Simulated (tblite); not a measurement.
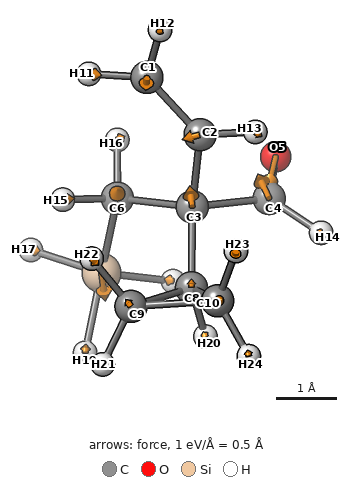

Starting geometry of C8H14OSi with the computed forces as orange arrows. A ball-and-stick model, seen from a free direction.

All numbers below come from tblite, GFN2-xTB geometry optimisation, gas phase. 

> What follows when this structure is relaxed?

It isn't relaxed: the largest force vector, on the O atom, is 1.90 eV/Å. The final displacements have little in common with the starting forces (cosine between the two patterns 0.21). After 200 geometry steps the energy has fallen by 7.68 kcal/mol. An H atom moves most after the best rigid fit: 1.99 Å. By element the largest moves are H 1.99 Å, O 1.29 Å, C 0.38 Å, Si 0.31 Å. Near-neighbour distances that change, for instance: O–Si 3.532 → 2.550 Å, C–C 1.550 → 1.502 Å, C–Si 1.872 → 1.914 Å, C–C 1.569 → 1.528 Å. Bond angles that change, for instance: C–C–C 101.6° → 109.6°, C–C–C 110.1° → 102.7°, C–Si–H 109.4° → 102.7°. Among other motions, torsion angles change about C–Si by about 85°, C–C by about 55°.

The GFN2-xTB geometry optimisation behind this (24 atoms in its input) took 3.6 s of wall time on one thread of Arm Neoverse N1, with a peak memory of 0.18 GiB. The host was shared with other jobs.
